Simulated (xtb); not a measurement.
**Geometry relaxation, with input and output: CH₈BGe (charge −1) (part 1 of 4)**

CH₈BGe, charge −1, SMILES [BH3-][CH2][GeH3], computed with GFN1-xTB (xtb 6.7.1).

The geometry comes from this level: GFN2-xTB.

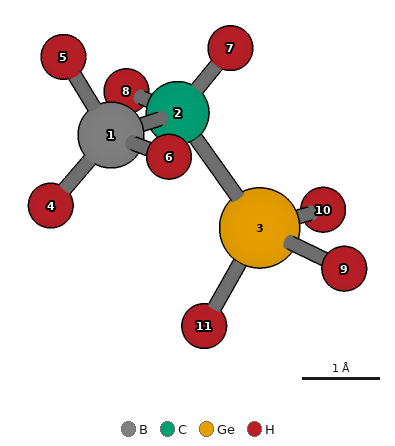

**Figure 1.** The starting structure (ball-and-stick view, seen at a tilt; atoms are numbered from 1 in the order of the input). Sticks mark near contacts. Bond lengths as drawn: B–C 1.67 Å, B–H 1.22 Å, C–Ge 1.94 Å, C–H 1.10 Å and Ge–H 1.52 to 1.56 Å.

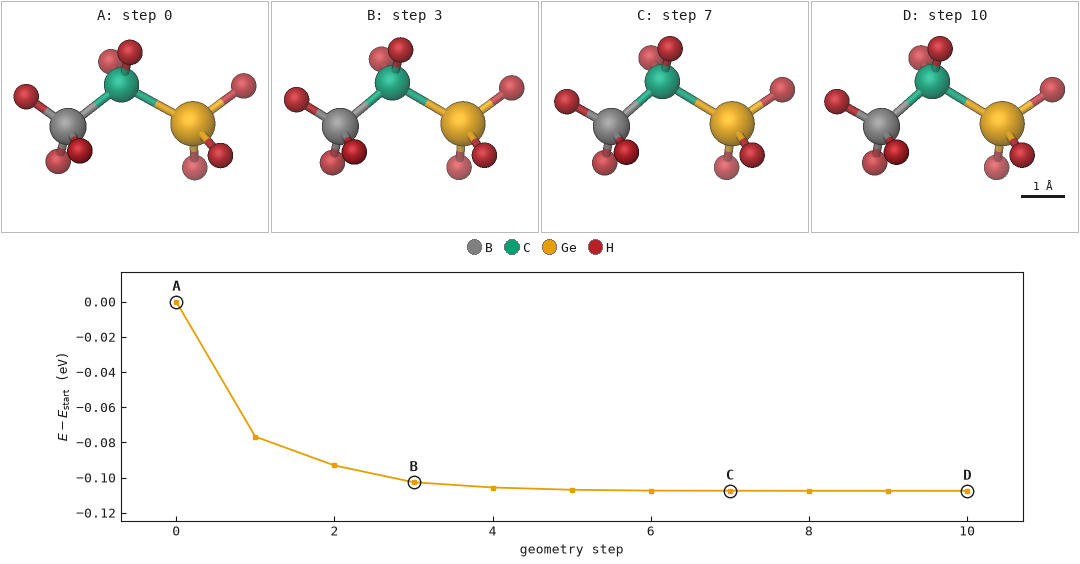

**Figure 2.** Frames of the relaxation (ball-and-stick view, seen at a tilt) above the curves, on which the letters mark them (steps are counted from 0).

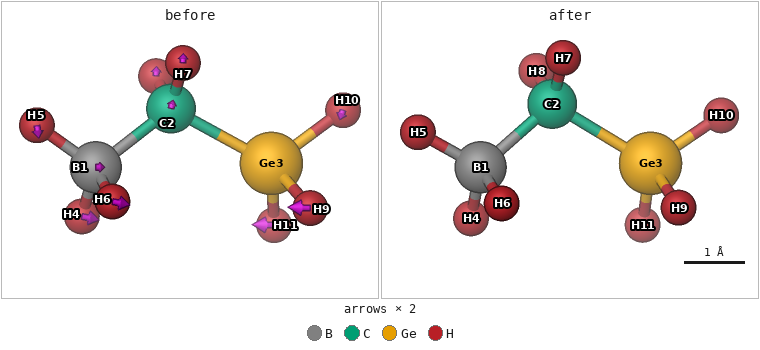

**Figure 3.** Before (left) and after (right) the relaxation, at one scale (ball-and-stick view, seen at a tilt). The pink arrows give the displacements, magnified 2 times. After 10 geometry steps the energy has fallen by 0.107 eV. The largest moves after the best rigid fit, 0.20 Å, are those of H9 and H11. Largest moves by element: H 0.20 Å, B 0.08 Å, C 0.08 Å, Ge 0.01 Å. Among the contacts that change: Ge3–H10 1.557 → 1.491 Å, Ge3–H11 1.520 → 1.481 Å, B1–H4 1.220 → 1.244 Å, C2–Ge3 1.943 → 1.948 Å. Among the angles that change: B1–C2–Ge3 115.0° → 109.2°, C2–Ge3–H9 118.3° → 113.2°, H9–Ge3–H10 99.5° → 104.1°. (Atoms are counted from 1 in the order of the input.)

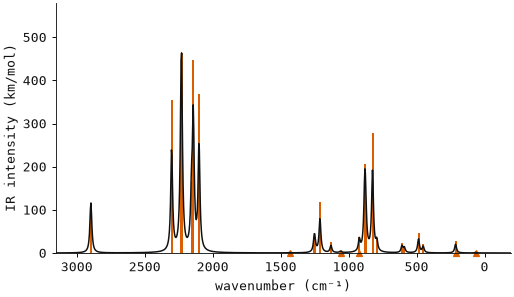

**Figure 4.** Harmonic infrared spectrum, unscaled: sticks (degenerate modes added up, dark ones marked on the axis) with a Lorentzian envelope of 16 cm⁻¹ full width, scaled to the tallest stick. 27 modes from 66 to 2898 cm⁻¹, none imaginary. The strongest line is at 2229 cm⁻¹ (464 km/mol).

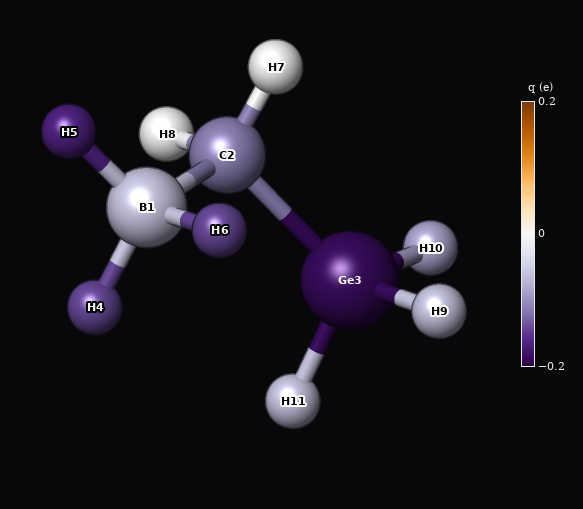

**Figure 5.** Mulliken charges, as the colour of each atom (ball-and-stick view, seen at a tilt; atoms are numbered from 1 in the order of the input). By element: B −0.06, C −0.11, Ge −0.19 and H −0.16 to 0.00 e.

The input and output of the run follow.

Input (input.xyz):
```
11

B     -1.348530     0.715640    -0.408790
C      0.287600     0.436510    -0.544860
Ge     1.001250    -0.886270     0.686450
H     -1.968660    -0.312490    -0.625330
H     -1.658580     1.561750    -1.234260
H     -1.613070     1.121370     0.710840
H      0.853490     1.360810    -0.381300
H      0.541180     0.098390    -1.556270
H      0.894290    -0.614040     2.178630
H      2.528840    -1.169820     0.586840
H      0.482180    -2.311850     0.588060
```

Run as:
```bash
xtb input.xyz --gfn 1 -c -1 --ohess vtight --parallel 1 > input.out
```

Log:
```
* xtb version 6.7.1
   ID    Z sym.   atoms
    1    5 B      1
    2    6 C      2
    3   32 Ge     3
    4    1 H      4-11

           -------------------------------------------------
          |                Calculation Setup                |
           -------------------------------------------------

          program call               : xtb input.xyz --gfn 1 -c -1 --ohess vtight --parallel 1
          coordinate file            : input.xyz
          omp threads                :                     1

           -------------------------------------------------
          |                 G F N 1 - x T B                 |
           -------------------------------------------------

      * Hamiltonian:
        H0-scaling (s, p, d)           1.850000    2.250000    2.000000
        zeta-weighting                 0.000000
      * Dispersion:
        s8                             2.400000
        a1                             0.630000
        a2                             5.000000
        s9                             0.000000
      * Repulsion:
        kExp                           1.500000
        rExp                           1.000000
      * Coulomb:
        alpha                          2.000000
        third order                    atomic
        anisotropic                    false
      * Halogen bond correction:
        rad-scale                      1.300000
        damping                        0.440000

          ...................................................
          :                      SETUP                      :
          :.................................................:
          :  # basis functions                  34          :
          :  # atomic orbitals                  33          :
          :  # shells                           23          :
          :  # electrons                        20          :
          :  # halogen bonds                     0          :
          :  max. iterations                   250          :
          :  Hamiltonian                  GFN1-xTB          :
          :  restarted?                      false          :
          :  GBSA solvation                  false          :
          :  PC potential                    false          :
          :  electronic temp.          300.0000000     K    :
          :  accuracy                    1.0000000          :
          :  -> integral cutoff          0.2500000E+02      :
          :  -> integral neglect         0.1000000E-07      :
          :  -> SCF convergence          0.1000000E-05 Eh   :
          :  -> wf. convergence          0.2000000E-04 e    :
          :  Broyden damping             0.4000000          :
          :  net charge                         -1          :
          :  unpaired electrons                  0          :
          ...................................................

 iter      E             dE          RMSdq      gap      omega  full diag
   1     -9.5675347 -0.956753E+01  0.785E+00    7.43       0.0  T
   2     -9.6989502 -0.131415E+00  0.466E+00    3.56       1.0  T
   3     -9.6579796  0.409707E-01  0.312E+00    7.07       1.0  T
   4     -9.7794151 -0.121436E+00  0.484E-01    5.52       1.0  T
   5     -9.7820367 -0.262161E-02  0.138E-01    5.18       1.0  T
   6     -9.7820057  0.310763E-04  0.680E-02    5.20       1.0  T
   7     -9.7820428 -0.371877E-04  0.135E-02    5.16       2.2  T
   8     -9.7820422  0.613782E-06  0.840E-03    5.16       3.6  T
   9     -9.7820428 -0.584916E-06  0.428E-03    5.17       7.0  T
  10     -9.7820431 -0.313246E-06  0.252E-04    5.17     119.8  T
  11     -9.7820431  0.107870E-08  0.428E-04    5.17      70.5  T
  12     -9.7820431 -0.151759E-08  0.144E-05    5.17    2094.5  T
  13     -9.7820431 -0.383693E-12  0.187E-06    5.17   16086.0  T

   *** convergence criteria satisfied after 13 iterations ***

         #    Occupation            Energy/Eh            Energy/eV
      -------------------------------------------------------------
         1        2.0000           -0.4617134             -12.5639
       ...           ...                  ...                  ...
         4        2.0000           -0.3375387              -9.1849
         5        2.0000           -0.3097942              -8.4299
         6        2.0000           -0.3054220              -8.3110
         7        2.0000           -0.2907289              -7.9111
         8        2.0000           -0.2413636              -6.5678
         9        2.0000           -0.2282681              -6.2115
        10        2.0000           -0.2227380              -6.0610 (HOMO)
        11                         -0.0328555              -0.8940 (LUMO)
        12                         -0.0308457              -0.8394
        13                          0.0117211               0.3189
        14                          0.0184001               0.5007
        15                          0.0206763               0.5626
       ...                                ...                  ...
        33                          0.6769563              18.4209
      -------------------------------------------------------------
                  HL-Gap            0.1898826 Eh            5.1670 eV
             Fermi-level           -0.1277967 Eh           -3.4775 eV

 SCC (total)                   0 d,  0 h,  0 min,  0.006 sec
 SCC setup                      ...        0 min,  0.000 sec (  0.971%)
 Dispersion                     ...        0 min,  0.000 sec (  0.477%)
 classical contributions        ...        0 min,  0.000 sec (  0.199%)
 integral evaluation            ...        0 min,  0.001 sec ( 23.564%)
 iterations                     ...        0 min,  0.002 sec ( 30.131%)
 molecular gradient             ...        0 min,  0.003 sec ( 43.506%)
 printout                       ...        0 min,  0.000 sec (  1.037%)

         :::::::::::::::::::::::::::::::::::::::::::::::::::::
         ::                     SUMMARY                     ::
         :::::::::::::::::::::::::::::::::::::::::::::::::::::
         :: total energy              -9.690784078364 Eh    ::
         :: gradient norm              0.036409398937 Eh/a0 ::
         :: HOMO-LUMO gap              5.166967197759 eV    ::
         ::.................................................::
         :: SCC energy                -9.782043131562 Eh    ::
         :: -> electrostatic           0.105958269294 Eh    ::
         :: repulsion energy           0.094203418109 Eh    ::
         :: dispersion energy         -0.002944364911 Eh    ::
         :: halogen bond corr.         0.000000000000 Eh    ::
         :: add. restraining           0.000000000000 Eh    ::
         :: total charge              -1.000000000000 e     ::
         :::::::::::::::::::::::::::::::::::::::::::::::::::::

      -----------------------------------------------------------
     |                   =====================                   |
     |                        A N C O P T                        |
     |                   =====================                   |
     |               Approximate Normal Coordinate               |
     |                Rational Function Optimizer                |
      -----------------------------------------------------------
      -----------------------------------------------------------
     |                   =====================                   |
     |                        A N C O P T                        |
     |                   =====================                   |
     |               Approximate Normal Coordinate               |
     |                Rational Function Optimizer                |
      -----------------------------------------------------------

          ...................................................
          :                      SETUP                      :
          :.................................................:
          :   optimization level         verytight          :
          :   max. optcycles                   220          :
          :   ANC micro-cycles                  20          :
          :   degrees of freedom                27          :
          :.................................................:
          :   RF solver                   davidson          :
          :   write xtbopt.log                true          :
          :   linear?                        false          :
          :   energy convergence         0.1000000E-06 Eh   :
          :   grad. convergence          0.2000000E-03 Eh/α :
          :   maxmium RF displ.          1.0000000          :
          :   Hlow (freq-cutoff)         0.1000000E-01      :
          :   Hmax (freq-cutoff)         5.0000000          :
          :   S6 in model hess.         20.0000000          :
          ...................................................

generating ANC from exact Hessian ...
Using Lindh-Hessian (1995)
 Shifting diagonal of input Hessian by    9.2325151966152486E-003
 Lowest  eigenvalues of input Hessian
    0.000000    0.000000    0.000000    0.000000    0.000000    0.000000
    0.010000    0.011057    0.011160    0.017331    0.017746    0.020325
    0.021564    0.023112    0.023658    0.027463    0.035304    0.040576
 Highest eigenvalues
    0.474132    0.693256    0.701205    0.734505    0.912444    1.004703

........................................................................
.............................. CYCLE    1 ..............................
........................................................................

 iter      E             dE          RMSdq      gap      omega  full diag
   1     -9.7820431 -0.978204E+01  0.484E-07    5.17       0.0  T
   2     -9.7820431 -0.355271E-14  0.272E-07    5.17  100000.0  T
   3     -9.7820431  0.106581E-13  0.152E-07    5.17  100000.0  T
     SCC iter.                  ...        0 min,  0.001 sec
     gradient                   ...        0 min,  0.003 sec
 * total energy  :    -9.6907841 Eh     change        0.3552714E-14 Eh
   gradient norm :     0.0364094 Eh/α   predicted     0.0000000E+00 (-100.00%)
   displ. norm   :     0.2776095 α      lambda       -0.4972410E-02
   maximum displ.:     0.1551995 α      in ANC's #3, #7, #4, ...

........................................................................
.............................. CYCLE    2 ..............................
........................................................................

 iter      E             dE          RMSdq      gap      omega  full diag
   1     -9.7860269 -0.978603E+01  0.173E-01    5.24       0.0  T
   2     -9.7862670 -0.240054E-03  0.122E-01    5.06       1.0  T
   3     -9.7864381 -0.171084E-03  0.615E-02    5.16       1.0  T
   4     -9.7864429 -0.483674E-05  0.221E-02    5.13       1.4  T
   5     -9.7864456 -0.266961E-05  0.532E-03    5.14       5.7  T
   6     -9.7864456 -0.686206E-07  0.169E-03    5.14      17.8  T
   7     -9.7864457 -0.149804E-07  0.449E-04    5.14      67.2  T
   8     -9.7864457 -0.231497E-09  0.253E-04    5.14     119.0  T
   9     -9.7864457 -0.577296E-09  0.142E-05    5.14    2117.0  T
  10     -9.7864457 -0.164846E-11  0.348E-06    5.14    8669.5  T
     SCC iter.                  ...        0 min,  0.001 sec
     gradient                   ...        0 min,  0.003 sec
 * total energy  :    -9.6936029 Eh     change       -0.2818864E-02 Eh
   gradient norm :     0.0115123 Eh/α   predicted    -0.2677814E-02 (  -5.00%)
   displ. norm   :     0.2657441 α      lambda       -0.1694767E-02
   maximum displ.:     0.2255370 α      in ANC's #3, #10, #16, ...

........................................................................
.............................. CYCLE    3 ..............................
........................................................................
```

The xtb run behind this (11 atoms in its input) needed 0.43 s of wall time on one thread of Intel Xeon 6975P-C (Granite Rapids). The host was shared, so the time is rough.
